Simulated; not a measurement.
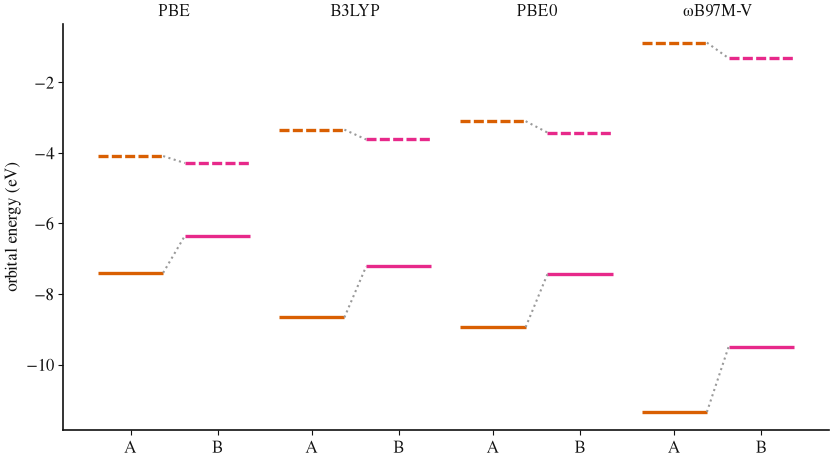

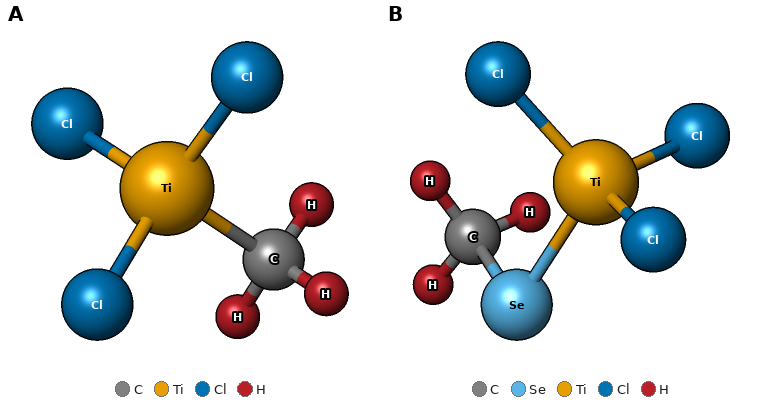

One change: A, CH₃Cl₃Ti (SMILES [CH3][Ti]([Cl])([Cl])[Cl]), becomes B, CH₃Cl₃SeTi (SMILES C[Se][Ti]([Cl])([Cl])[Cl]). CH₃ on Ti is replaced by CH₃Se (bound through Se). HOMO (solid) and LUMO (dashed) computed in def2-TZVPP at PBE0-D4/def2-TZVP geometries, both minima by their frequencies, gas phase.

**What does the change do to HOMO and LUMO?**

PBE: the HOMO rises by 1.05 eV, the LUMO falls by 0.20 eV, and the separation goes from 3.31 to 2.06 eV. B3LYP: the HOMO rises by 1.45 eV, the LUMO falls by 0.28 eV, and the separation goes from 5.32 to 3.60 eV. PBE0: the HOMO rises by 1.50 eV, the LUMO falls by 0.32 eV, and the separation goes from 5.84 to 4.02 eV. ωB97M-V: the HOMO rises by 1.85 eV, the LUMO falls by 0.44 eV, and the separation goes from 10.47 to 8.18 eV.

**Do the functionals agree on the effect?**

They agree on the direction for both levels; the HOMO shift lies between 1.05 and 1.85 eV and the LUMO shift between −0.44 and −0.20 eV, while the separations themselves differ by up to 7.2 eV between functionals.
